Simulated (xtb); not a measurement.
# CH3Cl3Ge (trichloro(methyl)germane) at GFN1-xTB

What is the vertical ionisation energy of CH3Cl3Ge (trichloro(methyl)germane) at GFN1-xTB? 

The calculation is run with xtb 6.7.1.

10 further runs of the same task are left out: 10 set aside as unsound or not needed.

**1. The molecule**

CH3Cl3Ge has 8 atoms, charge 0, and is taken as a singlet. SMILES: `[CH3][Ge]([Cl])([Cl])[Cl]`. Geometry: relaxed at PBE0-D4/def2-TZVP.

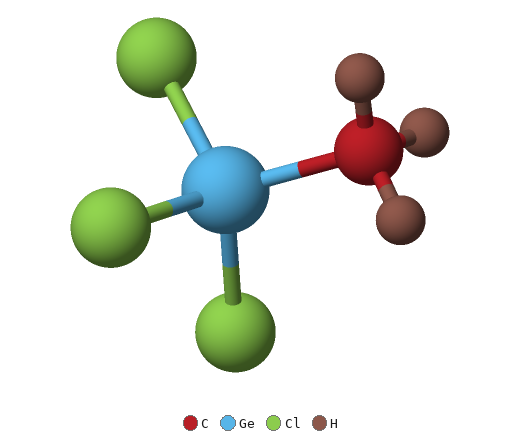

Viewed from a chosen angle; carbon red, germanium blue, chlorine green, hydrogen brown.

**2. Energy and forces at GFN1-xTB**

File struc.xyz:

```xyz
8

C     -0.72170000    -0.20450000     0.81850000
Ge     0.53730000     0.13410000    -0.59880000
Cl     2.17550000    -1.23370000    -0.52730000
Cl    -0.38080000    -0.06130000    -2.51690000
Cl     1.34110000     2.10830000    -0.46820000
H     -1.10900000    -1.21760000     0.71360000
H     -1.53680000     0.51510000     0.74690000
H     -0.21350000    -0.09740000     1.77640000
```

Command:

```sh
xtb --grad --gfn 1 -c 0 -- struc.xyz > xtb.out 2> xtb.err
```

Log:

```text
* xtb version 6.7.1
[...]
          :  # basis functions                  50          :
[...]
          :  # electrons                        32          :
[...]
          :  Hamiltonian                  GFN1-xTB          :
[...]
          :  net charge                          0          :
          :  unpaired electrons                  0          :
[...]
   *** convergence criteria satisfied after 11 iterations ***
[...]
         ::                     SUMMARY                     ::
         :::::::::::::::::::::::::::::::::::::::::::::::::::::
         :: total energy             -18.311944975294 Eh    ::
         :: gradient norm              0.010497546969 Eh/a0 ::
         :: HOMO-LUMO gap              6.167370708972 eV    ::
         ::.................................................::
         :: SCC energy               -18.384486666208 Eh    ::
         :: -> electrostatic           0.009151345551 Eh    ::
         :: repulsion energy           0.076552645694 Eh    ::
         :: dispersion energy         -0.004010954781 Eh    ::
         :: halogen bond corr.         0.000000000000 Eh    ::
         :: add. restraining           0.000000000000 Eh    ::
         :: total charge              -0.000000000000 e     ::
         :::::::::::::::::::::::::::::::::::::::::::::::::::::
[...]
        16        2.0000           -0.4517995             -12.2941 (HOMO)
        17                         -0.2251528              -6.1267 (LUMO)
[...]
     #   Z sym  total        # sym  WBO       # sym  WBO       # sym  WBO
 ---------------------------------------------------------------------------
     1   6      3.987 --     6      0.964     8      0.964     7      0.964
                             2      0.929
     2  32      4.553 --     3      1.183     4      1.183     5      1.183
                             1      0.929
     3  17      1.348 --     2      1.183
     4  17      1.348 --     2      1.183
     5  17      1.348 --     2      1.183
     6   1      1.000 --     1      0.964
     7   1      1.000 --     1      0.964
     8   1      1.000 --     1      0.964
 ---------------------------------------------------------------------------
[...]
          | TOTAL ENERGY              -18.311944975294 Eh   |
          | GRADIENT NORM               0.010497546969 Eh/α |
          | HOMO-LUMO GAP               6.167370708972 eV   |
           -------------------------------------------------
[...]
```

Standard error:

```text
normal termination of xtb
```

Wall time 0.025 s (1 thread of Arm Neoverse V2, shared host).

**3. The doublet cation**

File coord:

```
$coord angs
    -0.7217000    -0.2045000     0.8185000  C
     0.5373000     0.1341000    -0.5988000  Ge
     2.1755000    -1.2337000    -0.5273000  Cl
    -0.3808000    -0.0613000    -2.5169000  Cl
     1.3411000     2.1083000    -0.4682000  Cl
    -1.1090000    -1.2176000     0.7136000  H
    -1.5368000     0.5151000     0.7469000  H
    -0.2135000    -0.0974000     1.7764000  H
$end
```

Command:

```sh
xtb --grad --gfn1 -c 1 -u 1 -- coord | tee run.log
```

Log:

```text
* xtb version 6.7.1
[...]
[WARNING] Please study the warnings concerning your input carefully
-1- prog_main_parseArguments: The use of '--gfn1' is discouraged, please use '--gfn 1' next time
########################################################################
[...]
          :  # basis functions                  50          :
[...]
          :  # electrons                        31          :
[...]
          :  Hamiltonian                  GFN1-xTB          :
[...]
          :  net charge                          1          :
          :  unpaired electrons                  1          :
[...]
   *** convergence criteria satisfied after 15 iterations ***
[...]
         ::                     SUMMARY                     ::
         :::::::::::::::::::::::::::::::::::::::::::::::::::::
         :: total energy             -17.771195249652 Eh    ::
         :: gradient norm              0.045418152934 Eh/a0 ::
         :: HOMO-LUMO gap              6.050937720916 eV    ::
         ::.................................................::
         :: SCC energy               -17.843736940566 Eh    ::
         :: -> electrostatic           0.095354678655 Eh    ::
         :: repulsion energy           0.076552645694 Eh    ::
         :: dispersion energy         -0.004010954781 Eh    ::
         :: halogen bond corr.         0.000000000000 Eh    ::
         :: add. restraining           0.000000000000 Eh    ::
         :: total charge               1.000000000001 e     ::
         :::::::::::::::::::::::::::::::::::::::::::::::::::::
[...]
        16        1.0874           -0.6300847             -17.1455 (HOMO)
        17                         -0.4077168             -11.0945 (LUMO)
[...]
     #   Z sym  total        # sym  WBO       # sym  WBO       # sym  WBO
 ---------------------------------------------------------------------------
     1   6      3.831 --     7      0.955     8      0.955     6      0.955
                             2      0.735
     2  32      4.498 --     3      1.230     4      1.230     5      1.230
                             1      0.735
     3  17      1.559 --     2      1.230     5      0.121     4      0.121
     4  17      1.559 --     2      1.230     5      0.121     3      0.121
     5  17      1.559 --     2      1.230     4      0.121     3      0.121
     6   1      0.992 --     1      0.955
     7   1      0.992 --     1      0.955
     8   1      0.992 --     1      0.955
 ---------------------------------------------------------------------------
[...]
          | TOTAL ENERGY              -17.771195249652 Eh   |
          | GRADIENT NORM               0.045418152934 Eh/α |
          | HOMO-LUMO GAP               6.050937720916 eV   |
           -------------------------------------------------
[...]
```

Standard error:

```text
normal termination of xtb
```

It took 0.026 s on 1 thread of Arm Neoverse V2, shared host.

**4. What came out**

At GFN1-xTB:

| quantity | value |
| --- | --- |
| singlet CH3Cl3Ge: total energy | -18.31194 Eh |
| singlet CH3Cl3Ge: dipole moment | 3.18 D |
| singlet CH3Cl3Ge: HOMO energy | -12.29 eV |
| singlet CH3Cl3Ge: LUMO energy | -6.13 eV |
| singlet CH3Cl3Ge: HOMO–LUMO gap | 6.17 eV |
| singlet CH3Cl3Ge: dispersion energy | -10.53 kJ/mol |
| singlet CH3Cl3Ge: largest force on an atom | 0.317 eV/Å |
| doublet cation: total energy | -17.77120 Eh |
| doublet cation: HOMO energy (partly filled) | -17.15 eV |
| doublet cation: LUMO energy | -11.09 eV |
| doublet cation: dispersion energy | -10.53 kJ/mol |
| doublet cation: largest force on an atom | 1.861 eV/Å |
| vertical ionisation energy (to the doublet cation) | 14.715 eV |

What this shows: The vertical ionisation energy comes to 14.71 eV (339 kcal/mol). The largest force (singlet CH3Cl3Ge) is 0.32 eV/Å: the shape isn't a stationary point for this species at this level. No empirical shift is applied, and without it xTB methods put this difference several eV too high. Mulliken charges (singlet CH3Cl3Ge) run from -0.16 on C1 to +0.45 on Ge2. Mulliken charges (doublet cation) run from -0.06 on C1 to +0.49 on Ge2.
